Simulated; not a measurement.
**Single-point calculation, with input and output: GaN**

GaN (slab, 2 atoms in the cell), computed with DFT r2SCAN, scalar-relativistic, plane waves, PAW, no spin polarisation.

Figures and captions count atoms from 1; the log counts them from 0 in places.

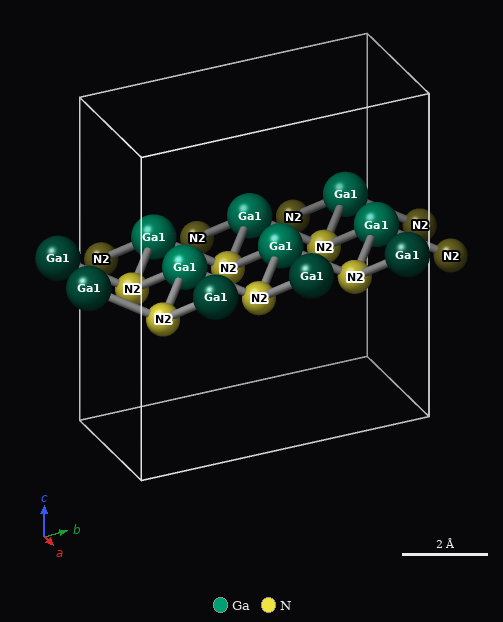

Fig. 1: The structure as given in the input (ball-and-stick view of the 2 × 3 repeat of the cell, with the vacuum cut short, seen slightly off an axis; neighbours outside the cell are drawn fainter; atoms are numbered from 1 in the order of the input). Near neighbours in the crystal (not all of them lie inside the picture): Ga has 3 N at 2.00 Å; N has 3 Ga at 2.00 Å.

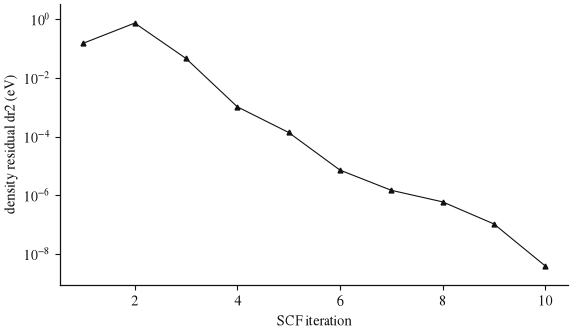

Fig. 2: Convergence of the self-consistent field: density residual dr2 against the SCF iteration. The residual comes down, with one marked jump up, by a factor of about 5, at step 2.

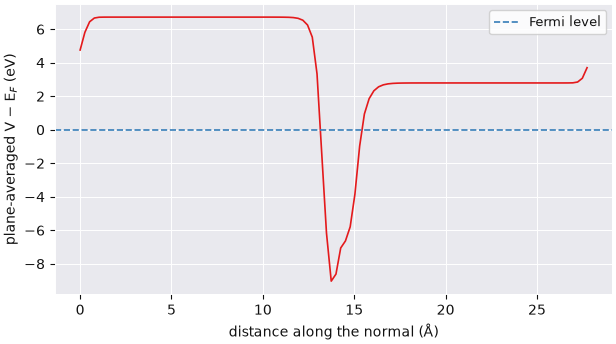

Fig. 3: Plane average of the electrostatic potential energy of an electron across the cell, from the Fermi level. The vacuum level lies 2.79 eV above the Fermi level on the upper side and 6.72 eV on the lower.

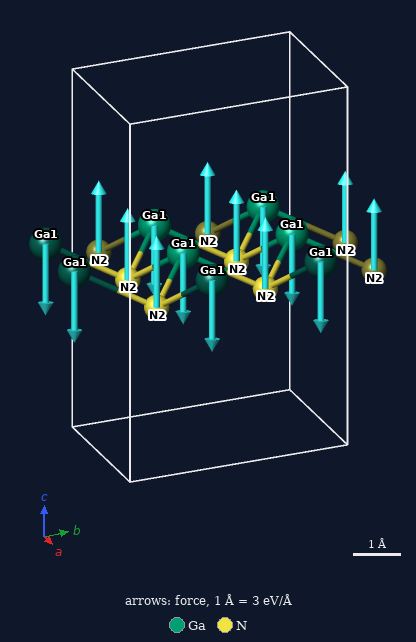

Fig. 4: Forces on the atoms as teal arrows (ball-and-stick view of the 2 × 2 repeat of the cell, with the vacuum cut short, seen slightly off an axis; neighbours outside the cell are drawn fainter; atoms are numbered from 1 in the order of the input). The largest act on N2 (4.72 eV/Å); Ga1 (4.72 eV/Å). The geometry is not a stationary point of this energy.

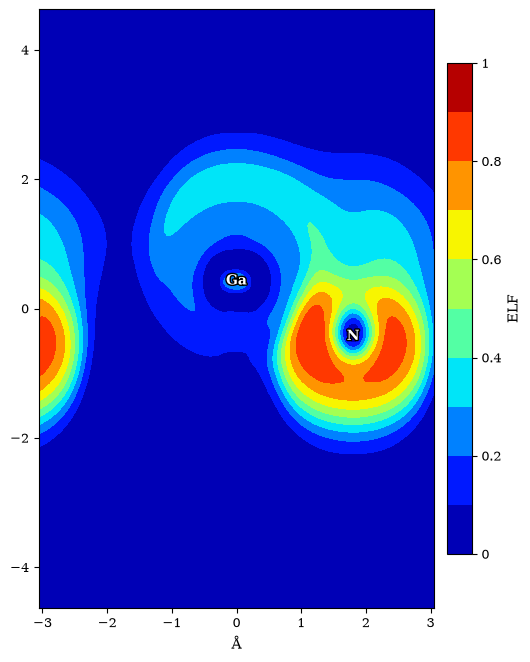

Fig. 5: ELF on the (110) plane of the calculation cell, a cut from vacuum to vacuum. Atoms in the plane: Ga and N. Ga–N (2.00 Å): the ELF is about 0.50 at the midpoint. The fields are those of the smooth PAW valence density.

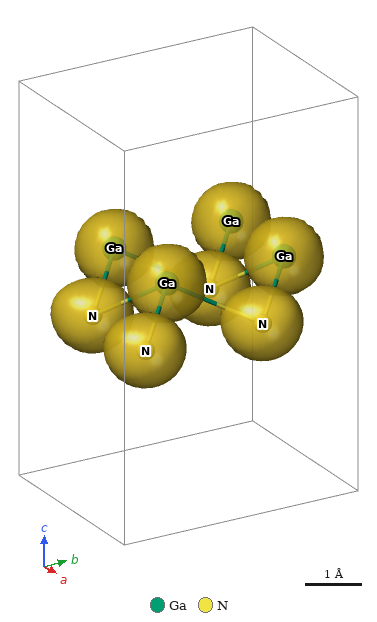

Fig. 6: Isosurface of the valence pseudo-density at 1 e/Å³ (yellow), seen slightly off an axis. Sticks mark near contacts. At this value the density breaks into separate islands; it holds about 70 % of the electrons treated as valence (semicore included). It is pinched off along the Ga–N (2.00 Å) contacts. On the grid the lowest density along these lines, outside the cores, is 0.66 e/Å³ (Ga–N, 2.00 Å).

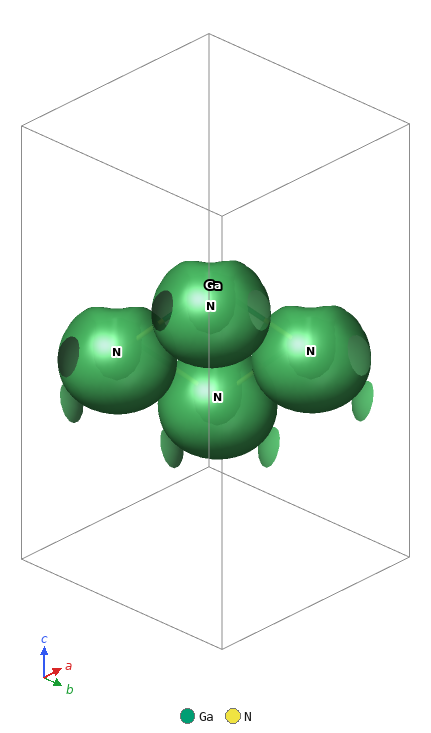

Fig. 7: Isosurface of the ELF at 0.7 (green), seen at an oblique angle. Core shells and regions of very low density are left out. Sticks mark near contacts. Counts are for one cell; the picture repeats the cell along the surface.  Values along the shortest contacts: Ga–N (2.00 Å): the ELF is about 0.50 at the midpoint.

The input and output of the run follow.

## The input
```yaml
crystal:
  lattice:
    - [3.127, 0.0, 0.0]
    - [-1.5635, 2.7080614376, 0.0]
    - [0.0, 0.0, 28.0]
  atoms:
    - { symbol: Ga, position: [0.3333333333, 0.6666666667, 0.5153035714] }
    - { symbol: "N", position: [0.6666666667, 0.3333333333, 0.4846964286] }
  periodic: [true, true, false]
basis:
  ecutwfc: 500
kpoints:
  mp_grid: { grid: [9, 9, 1] }
hamiltonian:
  xc: r2scan
scf:
  occupations: { method: gaussian, width: 0.02 }
output:
  forces: true
  stress: true
  eigenvalues: true
  write_density: true
  write_potential: true
  elf: true
  volumetric_format: npy
```

Launch command:
```bash
dft run input.yaml --threads 1 --pin off --max-ram 3072MiB --backend cpu --events-out ev --progress --plain --runs-dir out
```

## Output
```
Engine: dft, aarch64-unknown-linux-gnu
Pseudopotentials: kind: paw
Pseudopotential: Ga, paw, valence charge 13, recommended cutoff 500 eV (meta_gga), Ga.paw
Pseudopotential: N, paw, valence charge 5, recommended cutoff 500 eV (meta_gga), N.paw
Functional definition: r2SCAN
  parameter k0 = 0.174
  parameter k1 = 0.065
  parameter a1 = 4.9479
  exchange = r2scan_x(k0 = k0, k1 = k1, a1 = a1)
  correlation = r2scan_c
Crystal: 2 atoms, lattice volume = 237.107 Å³
Basis set: ecut = 500 eV, 6007 PW (Γ), exchange–correlation on 96×96×864 points (64 copies of the dense FFT grid, shifted against one another)
Bands: 13, of which v1, the nominal top of the filled ones, is band 9 counted from 1 (8 counted from 0)
Symmetry: 6 space group operations
Space group: P3m1 (ITA 156), of the structure as read, at distance tolerance 6.2e-5 Å
k-points: 12 of 81 (time reversal used)
Non-local potential: Ga, projectors of the file, l = 0: 2, l = 1: 2, l = 2: 3, l = 3: 1
Non-local potential: N, projectors of the file, l = 0: 2, l = 1: 2, l = 2: 1
PAW form: soft (Blöchl's): semilocal exchange-correlation on the pseudo side does not see the compensation charge
PAW frozen core: Ga, regenerated for the run's functional (the file was generated under x = pbe(κ = 0.804, μ = 0.2195149727645171), c = pbe(β = 0.06672455060314922))
PAW frozen core: N, regenerated for the run's functional (the file was generated under x = pbe(κ = 0.804, μ = 0.2195149727645171), c = pbe(β = 0.06672455060314922))
PAW one-centre angular grid: Ga, 590 points (default); XC on 160 Gauss nodes
PAW one-centre angular grid: N, 302 points (default); XC on 160 Gauss nodes
Initial density: superposition of atomic densities (neutral atoms: chi_scale 0, normalization atom), corrected by the library's trained network
Initial wavefunctions: pseudopotential atomic-orbital guess
Functional: x = r2scan, c = r2scan; τ floored in thin density (d = 2e-4 eV/Å³)
SCF iter   1: F=—  HF=-4173.700126 eV  |F-HF|=—  |Δ(HF+E_count)|=         —  Δρ=6.05e-3  dr2=1.55e-1  dr2_τ=5.03e-2  ethr=1.77e-3  ⟨swp⟩=9.0  Hψ=1230  notcnv=0
preconditioner: auto → none  [insulator: Δε(μ)=0.798 eV  Ē_g=15.704 eV  σ=0.020 eV  W_gap=1.00  n_scr=14 (ndim 8)  ℏωp=10.2 eV  f_vac=0.829  D(μ)=0.00/eV (n_scr^D=0)  ε∞_Penn≈1.4]
SCF iter   2: F=—  HF=-4173.781803 eV  |F-HF|=—  |Δ(HF+E_count)|=   8.17e-2  Δρ=1.00e-2  dr2=7.51e-1  dr2_τ=1.75e-2  ethr=8.62e-4  ⟨swp⟩=3.3  Hψ=457  notcnv=0  recentre
SCF iter   3: F=—  HF=-4173.697129 eV  |F-HF|=—  |Δ(HF+E_count)|=   8.47e-2  Δρ=3.76e-3  dr2=4.66e-2  dr2_τ=6.57e-4  ethr=8.62e-4  ⟨swp⟩=4.3  Hψ=439  notcnv=0
SCF iter   4: F=—  HF=-4173.693360 eV  |F-HF|=—  |Δ(HF+E_count)|=   3.77e-3  Δρ=1.19e-3  dr2=1.05e-3  dr2_τ=5.94e-5  ethr=2.59e-4  ⟨swp⟩=3.8  Hψ=388  notcnv=0
SCF iter   5: F=—  HF=-4173.694144 eV  |F-HF|=—  |Δ(HF+E_count)|=   7.84e-4  Δρ=2.81e-4  dr2=1.40e-4  dr2_τ=4.93e-6  ethr=5.83e-6  ⟨swp⟩=4.2  Hψ=410  notcnv=0
SCF iter   6: F=—  HF=-4173.694189 eV  |F-HF|=—  |Δ(HF+E_count)|=   4.50e-5  Δρ=6.76e-5  dr2=7.32e-6  dr2_τ=1.81e-7  ethr=7.78e-7  ⟨swp⟩=2.7  Hψ=267  notcnv=0
SCF iter   7: F=—  HF=-4173.694196 eV  |F-HF|=—  |Δ(HF+E_count)|=   7.28e-6  Δρ=1.79e-5  dr2=1.50e-6  dr2_τ=4.09e-8  ethr=4.07e-8  ⟨swp⟩=2.5  Hψ=307  notcnv=0
SCF iter   8: F=—  HF=-4173.694196 eV  |F-HF|=—  |Δ(HF+E_count)|=   7.52e-8  Δρ=9.78e-6  dr2=6.05e-7  dr2_τ=1.70e-8  ethr=8.34e-9  ⟨swp⟩=2.7  Hψ=304  notcnv=0
SCF iter   9: F=—  HF=-4173.694196 eV  |F-HF|=—  |Δ(HF+E_count)|=   1.43e-7  Δρ=3.82e-6  dr2=1.07e-7  dr2_τ=2.20e-10  ethr=3.36e-9  ⟨swp⟩=2.4  Hψ=269  notcnv=0
SCF iter  10: F=-4173.694196 eV  HF=-4173.694196 eV  |F-HF|=4.48e-9  |Δ(HF+E_count)|=   2.83e-8  Δρ=8.13e-7  dr2=3.98e-9  dr2_τ=6.00e-12  ethr=5.56e-10  ⟨swp⟩=13.8  Hψ=1389  notcnv=0
SCF 1 converged in 10 iterations: F = -4173.694196 eV  dr2 = 3.98e-9
  greatest PAW one-centre occupation: 0.995 electrons in one spin orbital (limit 2), on the Ga atom at site 0 (counted from 0), in its partial waves of l = 2
WARN: The output density's exchange-correlation potential varies sharply where the density is thin. Do not read a vacuum level from v_tot or v_xc, or from such a field of the output density. On a cell that repeats whose density bears no net charge and no dipole along the vacuum's axis use v_es (v_loc + v_h of the components); under efield.dipole_correction with no amplitude use v_es + v_field, which holds any external_charges[].barrier, or the levels of the report's work_function block, which leave it out; under a non-zero efield.amplitude the vacuum is tilted and has no level; on a cell that repeats and bears such a dipole with no correction it is tilted too, and efield.dipole_correction with no amplitude gives each side of its ramp a level where efield: is served; in a cell that repeats whose density bears a net charge (total_charge, or a fill off its count) it is curved and has none; of a slab under crystal.periodic whose density bears no net charge use v_es, which has a level on each side, short of where the two are joined; of another it falls or rises all the way out and has none; of a slab beside external_charges read slab_vacuum_level instead, which it has where they leave it neutral. The grid or the basis barely resolves most such structure, and the values can differ between equally converged runs; as a rule a tighter scf.convergence.dr2_threshold does not remove it. Where the density itself ripples (under the LDA too) a higher basis.ecutwfc lessens it. The files hold the spikes' plane waves up to the density's cutoff. Files: v_tot_of_output_density and the like, and their columns of v_z.tsv (output.write_potential); v_xc_of_output_density and the like, and their columns of v_comp_z.tsv (output.write_potential_components). Measured: with its Gaussian average of σ = 0.25 Å subtracted twice, the exchange-correlation potential is over 0.1 eV at 36 of the grid points where the equally averaged density (valence and model cores) is under 1e-3 e/Å³, and 0.148 eV at the most among them, at an averaged density of 9.2e-10 e/Å³. The input density's (outcome.potential() and, of a run that writes arrays, v_tot and v_xc) is over 0.1 eV, so measured, at 3 points of its own thin density, 0.115 eV at the most. See output.write_potential in the manual, Limitations
SCF converged after 10 iterations
Free energy (F): -4173.694196 eV
Harris-Foulkes:  -4173.694196 eV  (|F-HF|=4.48e-9)
Internal energy: -4173.694196 eV  (E = F + TS)
E sigma→0 (E₀):  -4173.694196 eV
Fermi energy:    -4.757949 eV
--- Per-component energies (eV) ---
  E_band       = -279.225271
  E_kinetic    = 238.712213
  E_local      = -23930.650628  (includes V_loc(G=0)·N_el)
  E_nonlocal   = 474.393688
  E_hartree    = 11758.243531
  E_xc         = -118.786043
  E_vxc        = -140.208665  (∫ρ·V_xc dr)
  E_paw        = -2133.520649  (= ΣΔE_a)
  E_vpaw       = -446.338144  (= ΣTr[D̂ρ^β])
  E_aug_tail   = -0.000025  (compensation charges beyond the density's cutoff)
  E_vtau       = 8.379080  (kinetic-family band-sum trace: ∫τ·v_τ [+ j·A + Jᵃ·Aᵃ] dr)
  E_ewald      = 9538.596352
  E_core_change = -0.682634  (= ΣΔE_core)
  E_smearing   = -0.000000  (= −TS)
  E_closure    = -0.000000  (closes the sum)
  Σ components = -4173.694196   (vs F -4173.694196, Δ=0.00e0)
--- Forces (eV/Å), atoms counted from 1 ---
  atom   1  Ga    -0.00000000    -0.00000000    -4.72005336
  atom   2  N      0.00000000     0.00000000     4.72011240
  max |Σ_I F_I| component: 5.90e-5 eV/Å
--- 2D stress c σ (N/m, compression-positive) ---
       -1.378943       0.000000       0.000000
        0.000000      -1.378943       0.000000
        0.000000       0.000000       0.000000
  P = ½ c Tr σ = -1.3789 N/m
--- Band table (eV; the first three rows and the last of 12) ---
  k-point 0: bands = ["-20.6872", "-19.4716", "-19.4716", "-19.3237", "-19.3237", "-19.1591", "-10.0534", "-5.0327", "-5.0327", "-4.4837", "-1.9009 (-1.9684°)", "-1.2651", "-0.1851"]
  k-point 1: bands = ["-20.6372", "-19.4887", "-19.4603", "-19.3336", "-19.3151", "-19.0337", "-9.8849", "-5.8071", "-5.2062", "-4.3054", "-1.6307", "-0.9827", "0.1399"]
  k-point 2: bands = ["-20.5531", "-19.4878", "-19.4433", "-19.3534", "-19.2807", "-18.6746", "-9.5402", "-7.1524", "-5.6193", "-3.9797", "-0.8824 (-0.9547°)", "-0.2240", "0.9369"]
  k-point 11: bands = ["-20.4923", "-19.4945", "-19.4003", "-19.3548", "-19.2514", "-17.1868", "-10.2158", "-8.7278", "-6.2689", "-3.1392", "-0.0082", "1.6124", "4.6589"]
  ° read free of the cell's end (the report's vacuum.weakly_bound_levels)
```

## Key numbers

| quantity | value |
| --- | --- |
| outcome | converged |
| electrons treated | 18 |
| free energy | −4173.6942 eV |
| work function, top face | 2.79 eV |
| work function, bottom face | 6.72 eV |
| Fermi energy | −4.758 eV |
| gap on the k-point mesh | 0.55 eV |
| work function (upper face) | 2.79 eV |
| largest force (length of the vector) | 4.720 eV/Å |
| hardware | 1 thread of Arm Neoverse V1, 24 GiB of memory available, shared host |
| wall time | 19 s |
| peak memory | 0.85 GiB |

The program warns: the exchange-correlation potential is rough where the density is thin.
